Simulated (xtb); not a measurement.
# Run report: CH6GeN2, frequency calculation

The run: frequency calculation of CH6GeN2, SMILES N=[C](N)[GeH3]. Method and program: GFN2-xTB (xtb 6.7.1).

The geometry was optimised with GFN2-xTB.

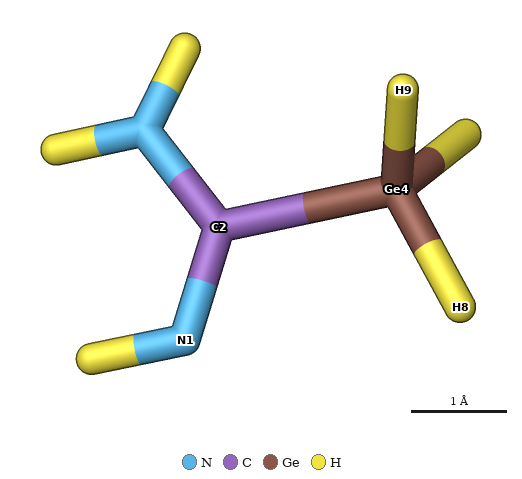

Fig. 1: The input geometry (stick view, seen at a tilt; atoms are numbered from 1 in the order of the input). Sticks mark near contacts. Bond lengths as drawn: C–Ge 1.96 Å, C–N 1.27 to 1.36 Å, Ge–H 1.48 to 1.50 Å and H–N 1.01 to 1.02 Å.

**The input (mol.xyz)**
```
10
start
N     -1.400841     0.748440    -0.628928
C     -0.255267     0.423089    -0.201855
N      0.827310     1.240675    -0.106627
Ge    -0.105684    -1.418498     0.453124
H     -1.484082     1.713549    -0.954261
H      0.805235     2.155323    -0.533906
H      1.733484     0.844520     0.080035
H     -1.388057    -2.128600     0.243257
H      0.264577    -1.437734     1.903826
H      1.003325    -2.140765    -0.254665
```

**File xcontrol**
```
$symmetry
   desy=0.3
$end
```

Launched with:
```bash
xtb mol.xyz --input xcontrol --hess -P 1 | tee run.log
```

**Output**
```
* xtb version 6.7.1
   ID    Z sym.   atoms
    1    7 N      1, 3
    2    6 C      2
    3   32 Ge     4
    4    1 H      5-10

           -------------------------------------------------
          |                Calculation Setup                |
           -------------------------------------------------

          program call               : xtb mol.xyz --input xcontrol --hess -P 1
          coordinate file            : mol.xyz
          omp threads                :                     1

           -------------------------------------------------
          |                 G F N 2 - x T B                 |
           -------------------------------------------------

      * Hamiltonian:
        H0-scaling (s, p, d)           1.850000    2.230000    2.230000
        zeta-weighting                 0.500000
      * Dispersion:
        s8                             2.700000
        a1                             0.520000
        a2                             5.000000
        s9                             5.000000
      * Repulsion:
        kExp                           1.500000    1.000000
        rExp                           1.000000
      * Coulomb:
        alpha                          2.000000
        third order                    shell-resolved
        anisotropic                    true
        a3                             3.000000
        a5                             4.000000
        cn-shift                       1.200000
        cn-exp                         4.000000
        max-rad                        5.000000

          ...................................................
          :                      SETUP                      :
          :.................................................:
          :  # basis functions                  28          :
          :  # atomic orbitals                  27          :
          :  # shells                           15          :
          :  # electrons                        24          :
          :  max. iterations                   250          :
          :  Hamiltonian                  GFN2-xTB          :
          :  restarted?                      false          :
          :  GBSA solvation                  false          :
          :  PC potential                    false          :
          :  electronic temp.          300.0000000     K    :
          :  accuracy                    1.0000000          :
          :  -> integral cutoff          0.2500000E+02      :
          :  -> integral neglect         0.1000000E-07      :
          :  -> SCF convergence          0.1000000E-05 Eh   :
          :  -> wf. convergence          0.1000000E-03 e    :
          :  Broyden damping             0.4000000          :
          :  net charge                          0          :
          :  unpaired electrons                  0          :
          ...................................................

 iter      E             dE          RMSdq      gap      omega  full diag
   1    -12.9626084 -0.129626E+02  0.471E+00    3.49       0.0  T
   2    -13.0116586 -0.490502E-01  0.611E+00    4.55       1.0  T
   3    -13.0722129 -0.605543E-01  0.356E+00    4.57       1.0  T
   4    -13.0611814  0.110315E-01  0.290E+00    4.35       1.0  T
   5    -13.0752369 -0.140554E-01  0.829E-01    4.41       1.0  T
   6    -13.0773828 -0.214591E-02  0.186E-01    4.36       1.0  T
   7    -13.0774836 -0.100862E-03  0.578E-02    4.38       1.0  T
   8    -13.0774841 -0.524854E-06  0.201E-02    4.38       1.6  T
   9    -13.0774849 -0.738758E-06  0.821E-03    4.38       3.9  T
  10    -13.0774852 -0.272519E-06  0.806E-04    4.38      39.3  T
  11    -13.0774852 -0.667249E-09  0.162E-04    4.38     194.8  T

   *** convergence criteria satisfied after 11 iterations ***

         #    Occupation            Energy/Eh            Energy/eV
      -------------------------------------------------------------
         1        2.0000           -0.6536137             -17.7857
       ...           ...                  ...                  ...
         6        2.0000           -0.5151306             -14.0174
         7        2.0000           -0.4910151             -13.3612
         8        2.0000           -0.4367382             -11.8843
         9        2.0000           -0.4361657             -11.8687
        10        2.0000           -0.4248832             -11.5617
        11        2.0000           -0.3928014             -10.6887
        12        2.0000           -0.3702670             -10.0755 (HOMO)
        13                         -0.2091465              -5.6912 (LUMO)
        14                         -0.1229041              -3.3444
        15                         -0.1089298              -2.9641
        16                         -0.0961785              -2.6171
        17                          0.0165674               0.4508
       ...                                ...                  ...
        27                          1.1555690              31.4446
      -------------------------------------------------------------
                  HL-Gap            0.1611205 Eh            4.3843 eV
             Fermi-level           -0.2897068 Eh           -7.8833 eV

 SCC (total)                   0 d,  0 h,  0 min,  0.012 sec
 SCC setup                      ...        0 min,  0.000 sec (  1.319%)
 Dispersion                     ...        0 min,  0.000 sec (  0.778%)
 classical contributions        ...        0 min,  0.000 sec (  0.291%)
 integral evaluation            ...        0 min,  0.002 sec ( 14.541%)
 iterations                     ...        0 min,  0.006 sec ( 48.893%)
 molecular gradient             ...        0 min,  0.004 sec ( 31.977%)
 printout                       ...        0 min,  0.000 sec (  1.989%)

         :::::::::::::::::::::::::::::::::::::::::::::::::::::
         ::                     SUMMARY                     ::
         :::::::::::::::::::::::::::::::::::::::::::::::::::::
         :: total energy             -12.928709047560 Eh    ::
         :: gradient norm              0.000027537339 Eh/a0 ::
         :: HOMO-LUMO gap              4.384311389185 eV    ::
         ::.................................................::
         :: SCC energy               -13.077480463140 Eh    ::
         :: -> isotropic ES            0.020363506434 Eh    ::
         :: -> anisotropic ES          0.004035725117 Eh    ::
         :: -> anisotropic XC          0.009310946591 Eh    ::
         :: -> dispersion             -0.005141219745 Eh    ::
         :: repulsion energy           0.148771415580 Eh    ::
         :: add. restraining           0.000000000000 Eh    ::
         :: total charge               0.000000000000 e     ::
         :::::::::::::::::::::::::::::::::::::::::::::::::::::

           -------------------------------------------------
          |                Numerical Hessian                |
           -------------------------------------------------
step length          :   0.00500
SCC accuracy         :   0.30000
Hessian scale factor :   1.00000
frozen atoms in %    :   0.00000    0
RMS gradient         :   0.00003
estimated CPU  time      0.01 min

writing file <hessian>.

 projected vibrational frequencies (cm⁻¹)
eigval :       -0.00    -0.00    -0.00     0.00     0.00     0.00
eigval :       55.06   197.03   262.46   319.17   344.22   487.27
eigval :      520.18   578.89   582.42   757.13   839.06   852.59
eigval :      864.77  1015.22  1153.43  1302.78  1474.22  1682.37
eigval :     1971.72  2042.71  2159.46  3267.15  3409.08  3484.41
           -------------------------------------------------
          |                Property Printout                |
           -------------------------------------------------

    * Orbital Energies and Occupations

         #    Occupation            Energy/Eh            Energy/eV
      -------------------------------------------------------------
         1        2.0000           -0.6536123             -17.7857
         2        2.0000           -0.6250536             -17.0086
         3        2.0000           -0.6131159             -16.6837
         4        2.0000           -0.5678605             -15.4523
         5        2.0000           -0.5472663             -14.8919
         6        2.0000           -0.5151294             -14.0174
         7        2.0000           -0.4910139             -13.3612
         8        2.0000           -0.4367385             -11.8843
         9        2.0000           -0.4361662             -11.8687
        10        2.0000           -0.4248823             -11.5616
        11        2.0000           -0.3928000             -10.6886
        12        2.0000           -0.3702657             -10.0754 (HOMO)
        13                         -0.2091454              -5.6911 (LUMO)
        14                         -0.1229033              -3.3444
        15                         -0.1089290              -2.9641
        16                         -0.0961779              -2.6171
        17                          0.0165687               0.4509
        18                          0.0213073               0.5798
        19                          0.0497434               1.3536
        20                          0.0942908               2.5658
        21                          0.1747236               4.7545
        22                          0.2119533               5.7675
        23                          0.3289069               8.9500
       ...                                ...                  ...
        27                          1.1555693              31.4446
      -------------------------------------------------------------
                  HL-Gap            0.1611203 Eh            4.3843 eV
             Fermi-level           -0.2897056 Eh           -7.8833 eV

     #   Z          covCN         q      C6AA      α(0)
     1   7 N        1.828    -0.358    30.154     8.137
     2   6 C        2.709     0.133    25.073     8.196
     3   7 N        2.652    -0.272    27.030     7.722
     4  32 Ge       3.774     0.080   170.137    23.412
     5   1 H        0.860     0.119     1.631     2.000
     6   1 H        0.860     0.162     1.324     1.802
     7   1 H        0.860     0.167     1.293     1.781
     8   1 H        0.942     0.014     2.822     2.626
     9   1 H        0.938    -0.020     3.418     2.891
    10   1 H        0.938    -0.026     3.551     2.946

 Mol. C6AA /au·bohr⁶  :       1411.201736
 Mol. C8AA /au·bohr⁸  :      54081.715627
 Mol. α(0) /au        :         61.513218

Wiberg/Mayer (AO) data.
largest (>0.10) Wiberg bond orders for each atom

 ---------------------------------------------------------------------------
     #   Z sym  total        # sym  WBO       # sym  WBO       # sym  WBO
 ---------------------------------------------------------------------------
     1   7 N    3.062 --     2 C    1.774     5 H    0.947     3 N    0.193
                             4 Ge   0.112
     2   6 C    3.944 --     1 N    1.774     3 N    1.213     4 Ge   0.836
     3   7 N    3.328 --     2 C    1.213     7 H    0.949     6 H    0.945
                             1 N    0.193
     4  32 Ge   3.614 --     8 H    0.868     9 H    0.866    10 H    0.866
                             2 C    0.836     1 N    0.112
     5   1 H    0.986 --     1 N    0.947
     6   1 H    0.974 --     3 N    0.945
     7   1 H    0.972 --     3 N    0.949
     8   1 H    1.000 --     4 Ge   0.868
     9   1 H    1.000 --     4 Ge   0.866
    10   1 H    0.999 --     4 Ge   0.866
 ---------------------------------------------------------------------------

Topologies differ in total number of bonds
Writing topology from bond orders to xtbtopo.mol

molecular dipole:
                 x           y           z       tot (Debye)
 q only:        0.803       0.162       0.093
   full:        1.180       0.694      -0.074       3.483
molecular quadrupole (traceless):
                xx          xy          yy          xz          yz          zz
 q only:       -1.201       2.252       2.554      -0.930      -1.052      -1.354
Molecule has no symmetry elements
It seems to be the C1 point group
  q+dip:       -1.834       2.197       3.371      -1.408      -1.879      -1.537
   full:       -2.745       2.373       3.835      -1.950      -1.805      -1.090

           -------------------------------------------------
          |               Frequency Printout                |
           -------------------------------------------------
 projected vibrational frequencies (cm⁻¹)
eigval :       -0.00    -0.00    -0.00     0.00     0.00     0.00
eigval :       55.06   197.03   262.46   319.17   344.22   487.27
eigval :      520.18   578.89   582.42   757.13   839.06   852.59
eigval :      864.77  1015.22  1153.43  1302.78  1474.22  1682.37
eigval :     1971.72  2042.71  2159.46  3267.15  3409.08  3484.41
 reduced masses (amu)
   1: 40.25   2: 50.67   3: 30.30   4: 52.87   5: 23.92   6: 16.72   7:  2.26   8: 13.12
   9:  5.01  10:  4.58  11: 28.64  12:  2.90  13:  7.07  14: 10.12  15: 10.14  16:  3.55
  17:  1.59  18:  3.55  19:  1.70  20:  4.29  21:  8.22  22:  7.67  23:  3.47  24: 12.45
  25:  1.47  26:  2.06  27:  2.06  28:  1.84  29:  1.48  30:  2.13
 IR intensities (km·mol⁻¹)
   1:  1.99   2:  1.27   3:  1.10   4:  0.86   5:  5.22   6:  0.53   7:  0.89   8:  7.32
   9:151.41  10: 44.77  11: 19.52  12: 86.10  13: 81.05  14: 42.46  15: 27.64  16:398.73
  17: 90.94  18:133.74  19:136.63  20: 21.80  21:  7.63  22:127.69  23: 53.63  24:280.41
  25:212.77  26:493.56  27:361.90  28: 96.29  29:  2.60  30:  3.85
 Raman intensities (Ä⁴*amu⁻¹)
   1:  0.00   2:  0.00   3:  0.00   4:  0.00   5:  0.00   6:  0.00   7:  0.00   8:  0.00
   9:  0.00  10:  0.00  11:  0.00  12:  0.00  13:  0.00  14:  0.00  15:  0.00  16:  0.00
  17:  0.00  18:  0.00  19:  0.00  20:  0.00  21:  0.00  22:  0.00  23:  0.00  24:  0.00
  25:  0.00  26:  0.00  27:  0.00  28:  0.00  29:  0.00  30:  0.00
 output can be read by thermo (or use thermo option).
 writing <g98.out> molden fake output.
 recommended (thermochemical) frequency scaling factor: 1.0
           -------------------------------------------------
          |             Thermodynamic Functions             |
           -------------------------------------------------

c1  symmetry found (for desy threshold:  0.30E+00) used in thermo

          ...................................................
          :                      SETUP                      :
          :.................................................:
          :  # frequencies                          24      :
          :  # imaginary freq.                       0      :
          :  linear?                             false      :
          :  only rotor calc.                    false      :
          :  symmetry                               c1      :
          :  rotational number                       1      :
          :  scaling factor                  1.0000000      :
          :  rotor cutoff                   50.0000000 cm⁻¹ :
          :  imag. cutoff                  -20.0000000 cm⁻¹ :
          :.................................................:

    mode    ω/cm⁻¹     T·S(HO)/kcal·mol⁻¹    T·S(FR)/kcal·mol⁻¹   T·S(vib)
   ------------------------------------------------------------------------
       1     55.06    -1.37949 ( 59.52%)    -1.02738 ( 40.48%)    -1.23696
       2    197.03    -0.64421 ( 99.59%)    -0.65014 (  0.41%)    -0.64423
       3    262.46    -0.49055 ( 99.87%)    -0.56522 (  0.13%)    -0.49065
   ------------------------------------------------------------------------

   temp. (K)  partition function   enthalpy   heat capacity  entropy
                                   cal/mol     cal/K/mol   cal/K/mol   J/K/mol
 298.15  VIB   22.8                 2365.412     16.339     13.671
         ROT  0.107E+06              888.752      2.981     25.986
         INT  0.243E+07             3254.164     19.320     39.657
         TR   0.125E+28             1481.254      4.968     40.211
         TOT                        4735.4182    24.2879    79.8673   334.1649

       T/K    H(0)-H(T)+PV         H(T)/Eh          T*S/Eh         G(T)/Eh
   ------------------------------------------------------------------------
    298.15    0.754637E-02    0.750321E-01    0.379475E-01    0.370846E-01
   ------------------------------------------------------------------------

         :::::::::::::::::::::::::::::::::::::::::::::::::::::
         ::                  THERMODYNAMIC                  ::
         :::::::::::::::::::::::::::::::::::::::::::::::::::::
         :: total free energy         -12.891624475914 Eh   ::
         ::.................................................::
         :: total energy              -12.928709047606 Eh   ::
         :: zero point energy           0.067485751472 Eh   ::
         :: G(RRHO) w/o ZPVE           -0.030401179780 Eh   ::
         :: G(RRHO) contrib.            0.037084571692 Eh   ::
         :::::::::::::::::::::::::::::::::::::::::::::::::::::

           -------------------------------------------------
          | TOTAL ENERGY              -12.928709047606 Eh   |
          | TOTAL ENTHALPY            -12.853676926852 Eh   |
          | TOTAL FREE ENERGY         -12.891624475914 Eh   |
          | GRADIENT NORM               0.000027547335 Eh/α |
          | HOMO-LUMO GAP               4.384306703488 eV   |
           -------------------------------------------------

------------------------------------------------------------------------
------------------------------------------------------------------------
 total:
 *  cpu-time:     0 d,  0 h,  0 min,  0.549 sec
 * ratio c/w:     0.973 speedup
 SCF:
 *  cpu-time:     0 d,  0 h,  0 min,  0.012 sec
 * ratio c/w:     0.972 speedup
 analytical hessian:
 *  cpu-time:     0 d,  0 h,  0 min,  0.514 sec
 * ratio c/w:     0.973 speedup
```

**File vibspectrum**
```
$vibrational spectrum
#  mode     symmetry     wave number   IR intensity    selection rules
#                         cm**(-1)      (km*mol⁻¹)        IR
     1                      -0.00         0.00000          -
     2                      -0.00         0.00000          -
     3                      -0.00         0.00000          -
     4                       0.00         0.00000          -
     5                       0.00         0.00000          -
     6                       0.00         0.00000          -
     7        a             55.06         0.88841         YES
     8        a            197.03         7.31523         YES
     9        a            262.46       151.41040         YES
    10        a            319.17        44.77092         YES
    11        a            344.22        19.52151         YES
    12        a            487.27        86.10406         YES
    13        a            520.18        81.05001         YES
    14        a            578.89        42.45634         YES
    15        a            582.42        27.64140         YES
    16        a            757.13       398.73425         YES
    17        a            839.06        90.93757         YES
    18        a            852.59       133.73571         YES
    19        a            864.77       136.62653         YES
    20        a           1015.22        21.79947         YES
    21        a           1153.43         7.63389         YES
    22        a           1302.78       127.68817         YES
    23        a           1474.22        53.63464         YES
    24        a           1682.37       280.40594         YES
    25        a           1971.72       212.76959         YES
    26        a           2042.71       493.56128         YES
    27        a           2159.46       361.90050         YES
    28        a           3267.15        96.28707         YES
    29        a           3409.08         2.60449         YES
    30        a           3484.41         3.85097         YES
$end
```

**Standard error**
```
normal termination of xtb
```

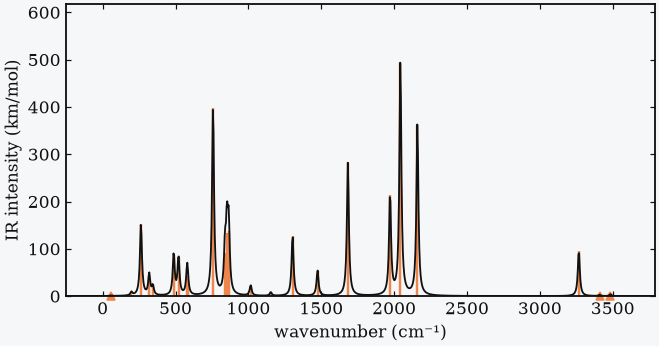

Fig. 2: Harmonic infrared spectrum, unscaled: sticks (degenerate modes added up, dark ones marked on the axis) with a Lorentzian envelope of 16 cm⁻¹ full width, scaled to the tallest stick. 24 modes from 55 to 3484 cm⁻¹, none imaginary. The strongest line is at 2043 cm⁻¹ (494 km/mol).

**Key numbers**

| quantity | value |
| --- | --- |
| outcome | converged |
| electrons treated | 24 |
| total energy | −12.928709 hartree |
| dispersion energy | −0.005141 hartree |
| basis functions | 28 |
| HOMO | −10.08 eV |
| LUMO | −5.69 eV |
| zero-point energy | 0.067486 hartree |
| dipole moment | 3.48 D |
| wavenumbers, lowest and highest | 55 and 3484 cm⁻¹ |
| hardware | 1 thread of Intel Xeon @ 2.50GHz (Skylake/Cascade Lake), 189 GiB of memory available, shared host |
| wall time | 0.61 s |
| peak memory | 0.072 GiB |
